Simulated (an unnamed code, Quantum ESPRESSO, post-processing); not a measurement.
# 1T-HfO2, 2 layers, AB stacking in a field-effect set-up, part 4 of 8

Aim: where the induced charge goes and how the bands change when 1T-HfO2, 2 layers, AB stacking is doped by a gate.

Quantum ESPRESSO 7.5; plane-wave DFT, PBE, GBRV ultrasoft pseudopotentials; geometry by the unnamed code with PAW datasets.

So far. Step 3 (Self-consistent run: neutral sheet, no gate): The run needed 27 iterations to bring the estimated error under 1e-07 Ry. Step 6 (Bands along a path: neutral sheet, no gate): Along this path the valence top lies between K and Γ and the conduction bottom at M.

## Step 7: Self-consistent run: charge -0.0364 e against a gate

gate = .true. adds a charged plate at zgate that balances tot_charge; a barrier (block_1 to block_2, block_height) keeps the electrons off it, and dipfield leaves the far side free of field. Negative tot_charge adds electrons. The total energies that the log prints beside a gate are not used here.

File g1.in:

```
&control
  prefix = 'g1'
  outdir = './out'
  pseudo_dir = './pseudo'
  calculation = 'scf'
  tprnfor = .true.
  tefield = .true.
  dipfield = .true.
  gate = .true.
/
&system
  ibrav = 0
  nat = 6
  ntyp = 2
  ecutwfc = 40
  ecutrho = 200
  occupations = 'smearing'
  smearing = 'fd'
  degauss = 0.004
  edir = 3
  emaxpos = 0.179185
  eopreg = 0.01
  eamp = 0.0
  zgate = 0.191185
  block = .true.
  block_1 = 0.125259
  block_2 = 0.25711
  block_height = 2.0
  tot_charge = -0.0364
  nbnd = 30
/
&electrons
  conv_thr = 1e-07
  mixing_beta = 0.4
  electron_maxstep = 120
  mixing_mode = 'local-TF'
  startingpot = 'file'
/
ATOMIC_SPECIES
  O   15.9990  o_pbe_v1.2.uspp.F.UPF
  Hf  178.4900  hf_pbe_v1.uspp.F.UPF
CELL_PARAMETERS angstrom
  3.26072337209420 0.00000000000000 -0.00000000000000
  -1.63036168604710 2.82386927494724 0.00000000000000
  -0.00000000000000 -0.00000000000000 30.33718175170000
ATOMIC_POSITIONS crystal
  O   0.666666666667 0.333333333333 0.400898875440
  Hf  -0.000000000000 -0.000000000000 0.432764560483
  O   0.333333333333 0.666666666667 0.463922571039
  O   0.000000000000 -0.000000000000 0.536077431475
  Hf  0.333333333333 0.666666666667 0.567235436266
  O   0.666666666667 0.333333333333 0.599101125296
K_POINTS automatic
  12 12 1 0 0 0
```

On the command line:

```sh
cp -r out/g0.save out/g1.save
OMP_NUM_THREADS=1 mpirun -n 4 pw.x -nk 4 -in g1.in > g1.out
```

Output:

```text
[banner, memory and clock lines left out]
Program PWSCF v.7.5 starts
[citation notice left out]

[...]
Message from routine setup:
[...]
bravais-lattice index     =            0
     lattice parameter (alat)  =       6.1619  a.u.
     unit-cell volume          =    1885.0826 (a.u.)^3
     number of atoms/cell      =            6
     number of atomic types    =            2
     number of electrons       =        48.04
     number of Kohn-Sham states=           30
     kinetic-energy cutoff     =      40.0000  Ry
     charge density cutoff     =     200.0000  Ry
     scf convergence threshold =      1.0E-07
     mixing beta               =       0.4000
     number of iterations used =            8  local-TF  mixing
     Exchange-correlation= SLA  PW   PBE  PBE
                           (   1   4   3   4   0   0   0)

[...]
PseudoPot. # 1 for O  read from file:
     ./pseudo/o_pbe_v1.2.uspp.F.UPF
     Pseudo is Ultrasoft + core correction, Zval =  6.0
     Generated by new atomic code, or converted to UPF format
     Using radial grid of  737 points,  5 beta functions with:
                l(1) =   0
                l(2) =   0
                l(3) =   1
                l(4) =   1
                l(5) =   2
     Q(r) pseudized with  8 coefficients,  rinner =    0.900   0.900   0.900
                                                       0.900   0.900

     PseudoPot. # 2 for Hf read from file:
     ./pseudo/hf_pbe_v1.uspp.F.UPF
     Pseudo is Ultrasoft + core correction, Zval = 12.0
     Generated by new atomic code, or converted to UPF format
     Using radial grid of  921 points,  8 beta functions with:
                l(1) =   0
                l(2) =   0
                l(3) =   0
                l(4) =   1
                l(5) =   1
                l(6) =   2
                l(7) =   2
                l(8) =   3
     Q(r) pseudized with  6 coefficients,  rinner =    1.200   1.200   1.200
                                                       1.200   1.200   1.200
                                                       1.200

     atomic species   valence    mass     pseudopotential
     O                 6.00    15.99900     O ( 1.00)
     Hf               12.00   178.49000     Hf( 1.00)

      6 Sym. Ops. (no inversion) found ( 6 have fractional translation)

                                    s                        frac. trans.

      isym =  1     identity

 cryst.   s( 1) = (     1          0          0      )
                  (     0          1          0      )
                  (     0          0          1      )

 cart.    s( 1) = (  1.0000000  0.0000000  0.0000000 )
                  (  0.0000000  1.0000000  0.0000000 )
                  (  0.0000000  0.0000000  1.0000000 )

      isym =  2     120 deg rotation - cryst. axis [0,0,1]

 cryst.   s( 2) = (     0          1          0      )
                  (    -1         -1          0      )
                  (     0          0          1      )

 cart.    s( 2) = ( -0.5000000 -0.8660254  0.0000000 )
                  (  0.8660254 -0.5000000  0.0000000 )
                  (  0.0000000  0.0000000  1.0000000 )

      isym =  3     120 deg rotation - cryst. axis [0,0,-1]

 cryst.   s( 3) = (    -1         -1          0      )
                  (     1          0          0      )
                  (     0          0          1      )

 cart.    s( 3) = ( -0.5000000  0.8660254  0.0000000 )
                  ( -0.8660254 -0.5000000  0.0000000 )
                  (  0.0000000  0.0000000  1.0000000 )

      isym =  4     inv. 180 deg rotation - cart. axis [1,0,0]

 cryst.   s( 4) = (    -1          0          0      )
                  (     1          1          0      )
                  (     0          0          1      )

 cart.    s( 4) = ( -1.0000000  0.0000000  0.0000000 )
                  (  0.0000000  1.0000000  0.0000000 )
                  (  0.0000000  0.0000000  1.0000000 )

      isym =  5     inv. 180 deg rotation - cryst. axis [0,1,0]

 cryst.   s( 5) = (     1          1          0      )
                  (     0         -1          0      )
                  (     0          0          1      )

 cart.    s( 5) = (  0.5000000  0.8660254  0.0000000 )
                  (  0.8660254 -0.5000000  0.0000000 )
                  (  0.0000000  0.0000000  1.0000000 )

      isym =  6     inv. 180 deg rotation - cryst. axis [1,1,0]

 cryst.   s( 6) = (     0         -1          0      )
                  (    -1          0          0      )
                  (     0          0          1      )

 cart.    s( 6) = (  0.5000000 -0.8660254  0.0000000 )
                  ( -0.8660254 -0.5000000  0.0000000 )
                  (  0.0000000  0.0000000  1.0000000 )

[...]
number of k points=    19  Fermi-Dirac smearing, width (Ry)=  0.0040
[...]
Dense  grid:    89887 G-vectors     FFT dimensions: (  27,  27, 270)

     Smooth grid:    64611 G-vectors     FFT dimensions: (  27,  27, 240)

     Adding charged plate to compensate the charge of the system - add_gatefield
     see PRB 89, 245406 (2014), works only for 2D systems perpendicular to z
                                i.e. 3rd lattice vector is (0,0,c)

        prefactor of the potential in [Ha a.u.]:    -0.006955
               position of the gate within cell:     0.19118
[...]
Dipole               -0.4225 Ry au,         -1.0739 Debye
[...]
total energy              =    -454.37953434 Ry
     estimated scf accuracy    <       0.00000040 Ry

     iteration # 18     ecut=    40.00 Ry     beta= 0.40
[...]
[...]
------------------
[...]
negative rho (up, down):  2.222E-01 0.000E+00

[...]
Dipole               -0.4235 Ry au,         -1.0764 Debye
[...]
total energy              =    -454.37953429 Ry
     estimated scf accuracy    <       0.00000018 Ry

     iteration # 19     ecut=    40.00 Ry     beta= 0.40
[...]
[...]
------------------
[...]
negative rho (up, down):  2.222E-01 0.000E+00

[...]
Dipole               -0.4241 Ry au,         -1.0780 Debye
[...]
End of self-consistent calculation

          k = 0.0000 0.0000 0.0000 (  8083 PWs)   bands (ev):

   -63.2562 -63.0119 -32.1171 -31.8717 -31.6765 -31.6765 -31.4278 -31.4278
   -20.2354 -19.8972 -18.3619 -18.0156  -6.7867  -6.7526  -6.7526  -6.4709
    -6.4709  -5.7849  -4.1034  -3.4382  -3.4382  -3.1305  -3.1305  -3.0693
     2.0301   2.0301   2.2601   2.2984   2.2984   2.8193

     occupation numbers
     1.0000   1.0000   1.0000   1.0000   1.0000   1.0000   1.0000   1.0000
     1.0000   1.0000   1.0000   1.0000   1.0000   1.0000   1.0000   1.0000
     1.0000   1.0000   1.0000   1.0000   1.0000   1.0000   1.0000   1.0000
     0.0002   0.0002   0.0000   0.0000   0.0000   0.0000

          k = 0.0000 0.0962 0.0000 (  8051 PWs)   bands (ev):

   -63.2539 -63.0097 -32.1064 -31.8611 -31.7323 -31.6862 -31.4835 -31.4375
   -20.1265 -19.7900 -18.4263 -18.0869  -6.8164  -6.6692  -6.6549  -6.3871
    -6.3849  -5.7146  -4.0077  -3.7326  -3.5394  -3.4106  -3.2226  -2.9658
     2.0219   2.1894   2.2851   2.4606   2.4710   2.9830

     occupation numbers
     1.0000   1.0000   1.0000   1.0000   1.0000   1.0000   1.0000   1.0000
     1.0000   1.0000   1.0000   1.0000   1.0000   1.0000   1.0000   1.0000
     1.0000   1.0000   1.0000   1.0000   1.0000   1.0000   1.0000   1.0000
     0.0003   0.0000   0.0000   0.0000   0.0000   0.0000

[...]
the Fermi energy is     1.5716 ev

!    total energy              =    -454.37953428 Ry
     estimated scf accuracy    <       0.00000005 Ry
     smearing contrib. (-TS)   =      -0.00046962 Ry
     internal energy E=F+TS    =    -454.37906466 Ry

     The total energy is F=E-TS. E is the sum of the following terms:
     one-electron contribution =   -4816.51177674 Ry
     hartree contribution      =    2413.83261509 Ry
     xc contribution           =    -180.97306008 Ry
     ewald contribution        =    2137.24492311 Ry
     electric field correction =       0.00119899 Ry
     gate field correction     =      -7.97296503 Ry

     convergence has been achieved in  19 iterations

     negative rho (up, down):  2.222E-01 0.000E+00

     Forces acting on atoms (cartesian axes, Ry/au):

     atom    1 type  1   force =     0.00000000    0.00000000   -0.01004404
     atom    2 type  2   force =    -0.00000000   -0.00000000    0.01284380
     atom    3 type  1   force =     0.00000000    0.00000000   -0.00846721
     atom    4 type  1   force =     0.00000000    0.00000000    0.00081833
     atom    5 type  2   force =     0.00000000   -0.00000000    0.00761187
     atom    6 type  1   force =     0.00000000    0.00000000   -0.00276275
     The non-local contrib.  to forces
     atom    1 type  1   force =     0.00000000    0.00000000    0.64497928
     atom    2 type  2   force =     0.00000000   -0.00000000   -0.00846818
     atom    3 type  1   force =     0.00000000   -0.00000000   -0.69278889
     atom    4 type  1   force =     0.00000000   -0.00000000    0.65501168
     atom    5 type  2   force =     0.00000000   -0.00000000   -0.00792347
     atom    6 type  1   force =     0.00000000    0.00000000   -0.69995184
     The ionic contribution  to forces
     atom    1 type  1   force =    -0.00000000    0.00000000  -66.91097908
     atom    2 type  2   force =    -0.00000000    0.00000000  -80.32637928
     atom    3 type  1   force =     0.00000000   -0.00000000  -13.51373177
     atom    4 type  1   force =    -0.00000000    0.00000000   13.51373329
     atom    5 type  2   force =     0.00000000   -0.00000000   80.32637664
     atom    6 type  1   force =    -0.00000000    0.00000000   66.91098019
     The local contribution  to forces
     atom    1 type  1   force =    -0.00000000    0.00000000   66.17606296
     atom    2 type  2   force =    -0.00000000    0.00000000   80.19465816
     atom    3 type  1   force =     0.00000000   -0.00000000   14.12332601
     atom    4 type  1   force =     0.00000000    0.00000000  -14.22533849
     atom    5 type  2   force =     0.00000000   -0.00000000  -80.41916786
     atom    6 type  1   force =    -0.00000000    0.00000000  -66.26557884
     The core correction contribution to forces
     atom    1 type  1   force =    -0.00000000    0.00000000   -0.00216231
     atom    2 type  2   force =     0.00000000    0.00000000   -0.00085288
     atom    3 type  1   force =     0.00000000   -0.00000000    0.00269871
     atom    4 type  1   force =    -0.00000000    0.00000000   -0.00243034
     atom    5 type  2   force =    -0.00000000    0.00000000   -0.00089393
     atom    6 type  1   force =    -0.00000000    0.00000000    0.00252126
     The Hubbard contrib.    to forces
     atom    1 type  1   force =     0.00000000    0.00000000    0.00000000
     atom    2 type  2   force =     0.00000000    0.00000000    0.00000000
     atom    3 type  1   force =     0.00000000    0.00000000    0.00000000
     atom    4 type  1   force =     0.00000000    0.00000000    0.00000000
     atom    5 type  2   force =     0.00000000    0.00000000    0.00000000
     atom    6 type  1   force =     0.00000000    0.00000000    0.00000000
     The SCF correction term to forces
     atom    1 type  1   force =    -0.00000000   -0.00000000   -0.00039453
     atom    2 type  2   force =    -0.00000000   -0.00000000   -0.00030824
     atom    3 type  1   force =     0.00000000   -0.00000000    0.00009968
     atom    4 type  1   force =    -0.00000000    0.00000000   -0.00004199
     atom    5 type  2   force =    -0.00000000   -0.00000000   -0.00007910
     atom    6 type  1   force =     0.00000000   -0.00000000   -0.00009712

     Gate contribution to forces:
     atom    1 type  1   force =     0.00000000    0.00000000    0.04845767
     atom    2 type  2   force =     0.00000000    0.00000000    0.08627661
     atom    3 type  1   force =     0.00000000    0.00000000    0.03793708
     atom    4 type  1   force =     0.00000000    0.00000000    0.02589222
     atom    5 type  2   force =     0.00000000    0.00000000    0.04138197
     atom    6 type  1   force =     0.00000000    0.00000000    0.01537163

     Total force =     0.020094     Total SCF correction =     0.000527

[...]
```

This step gave:

* Fermi energy: 1.572 eV

The run needed 19 iterations to bring the estimated error under 1e-07 Ry.

## Step 8: Valence density

File g1.rho.in:

```
&inputpp
  prefix = 'g1'
  outdir = './out'
  filplot = 'g1.rho.dat'
  plot_num = 0
/
```

On the command line:

```sh
OMP_NUM_THREADS=1 mpirun -n 4 pp.x -in g1.rho.in > g1.rho.out
```

Numbers from this step:

- electrons by integration: 48.04 e

The density integrates to 48.036 electrons, as the 48.04 of the input ask.

## Step 9: Potential by pp.x

The potential should show the barrier, the kink at the plate, the step of the dipole correction and a flat far side.

File g1.pot.in:

```
&inputpp
  prefix = 'g1'
  outdir = './out'
  filplot = 'g1.pot.dat'
  plot_num = 11
/
```

On the command line:

```sh
OMP_NUM_THREADS=1 mpirun -n 4 pp.x -in g1.pot.in > g1.pot.out
```

Output:

```text
[banner, memory and clock lines left out]
Program POST-PROC v.7.5 starts
[citation notice left out]

[...]
./out/g1.save/

[...]
negative rho (up, down):  2.222E-01 0.000E+00

     Adding external electric field

     Computed dipole along edir(3) :
        Dipole               -0.4241 Ry au,         -1.0780 Debye
        Dipole field         -0.0028 Ry au,

        Potential amp.        0.3209 Ry
        Total length         56.7557 bohr

     Calling punch_plot, plot_num =  11

     Adding external electric field

     Computed dipole along edir(3) :
        Dipole               -0.4241 Ry au,         -1.0780 Debye
        Dipole field         -0.0028 Ry au,

        Potential amp.        0.3209 Ry
        Total length         56.7557 bohr

     Writing data to file  g1.pot.dat
     Message from routine chdens:
     namelist plot not found or invalid, exiting
```

The potential energy, planar mean oscillates, so the rows of the table below give means over windows of 2.02 Å about each position, cut where the curve ends. Its maxima inside the range that stand out by 2 % of the span (Å: eV): 5.4: 30.7, 7.4: 27.4, 10.8: 2.39, 13.1: -9.67, 15.2: 2.16, 17.2: -9.41. Its minima: 5.8: 26.3, 7.9: 0.552, 12.4: -13.2, 13.9: -13.4, 16.4: -13.2, 18.0: -12.8.

Electrostatic potential energy of an electron, with the sawtooth; zero at the Fermi level. The potential energy, planar mean by z; means over each step:

| z (Å) | potential energy, planar mean (eV) |
| --- | --- |
| 1.01 | 3.49 |
| 3.03 | 4.82 |
| 5.05 | 29.5 |
| 7.07 | 21.4 |
| 9.09 | 1.42 |
| 11.11 | -0.0880 |
| 13.13 | -11.5 |
| 15.15 | -1.88 |
| 17.17 | -11.2 |
| 19.19 | 0.397 |
| 21.21 | 3.48 |
| 23.23 | 3.49 |
| 25.25 | 3.49 |
| 27.27 | 3.49 |
| 29.29 | 3.49 |

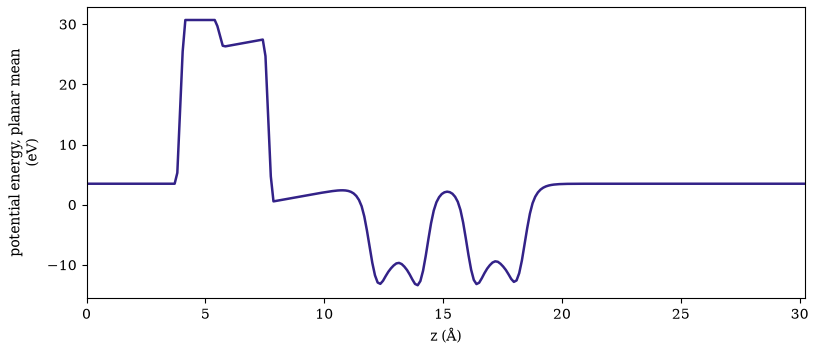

Potential energy, planar mean, plotted against z.

## Step 10: Induced charge

The planar mean oscillates, so the rows of the table below give means over windows of 2.5 Å about each position, cut where the curve ends. Its maxima inside the range that stand out by 2 % of the span (Å: e/Å³): 11.5: 0.00249, 12.4: 0.00146, 13.1: 7.8e-6, 14.2: 1.4e-4, 15.7: 4.1e-4, 16.4: 4.9e-4, 17.3: 8.7e-6, 18.0: 1.3e-4. Its minima: 12.0: 0.00110, 12.9: -1.0e-4, 13.5: -1.9e-4, 14.7: -3.9e-4, 16.1: 2.8e-4, 17.0: -7.2e-5, 17.5: -5.8e-5.

Table of planar mean by z; means over each step:

| z (Å) | planar mean (e/Å³) |
| --- | --- |
| 5.0 | 0 |
| 7.5 | 1.8e-6 |
| 10.0 | 5.2e-4 |
| 12.5 | 8.9e-4 |
| 15.0 | 6.9e-5 |
| 17.5 | 9.8e-5 |
| 20.0 | -9.8e-7 |
| 22.5 | -7.8e-9 |

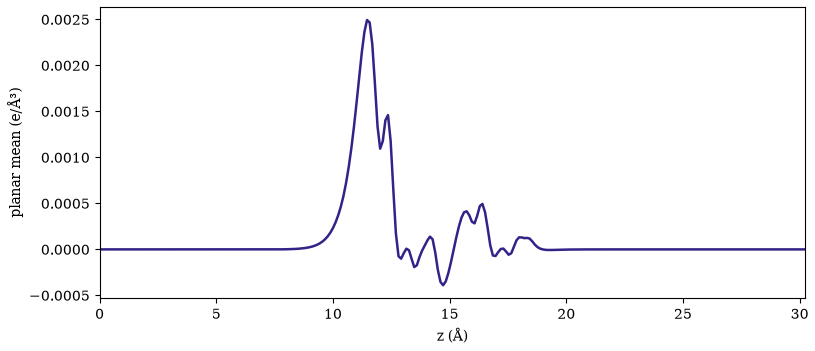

Planar mean against z.

Running integral, electrons below z against z:

| z (Å) | running integral, electrons below z (e/Å²) |
| --- | --- |
| 8 | 2.3e-7 |
| 10 | 1.2e-4 |
| 12 | 0.00292 |
| 14 | 0.00355 |
| 16 | 0.00364 |
| 18 | 0.00389 |
| 20 | 0.00395 |
| 22 | 0.00395 |
| 24 | 0.00395 |
| 26 | 0.00395 |
| 28 | 0.00395 |
| 30 | 0.00395 |

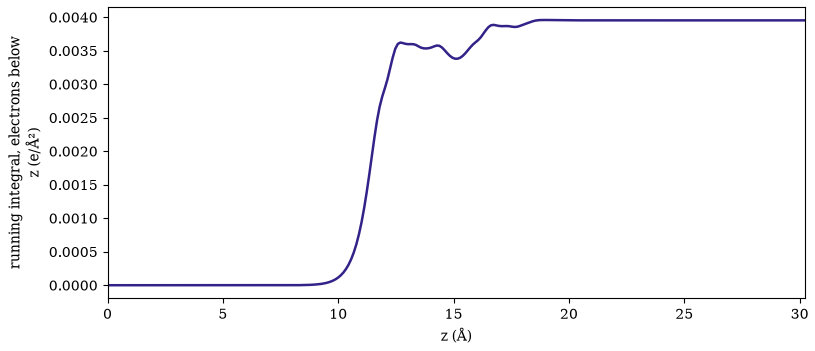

Running integral, electrons below z against z.

(Part 4 of 8 ends here.)

[Logs are printed without paths, hosts, clocks, repeated set-up lines and the standing remarks that a program may print on its own settings, such as how far it seeks lower states.]

[Hosts, paths, dates, database ids (printed as entryN), source tags and the programs' standing remarks are cut or masked in the printed files.]

[Maps of the electrostatic potential energy from the unnamed code leave out the sawtooth potential of an applied field or a dipole correction, so their vacuum need not be flat; planar profiles and work functions include it.]
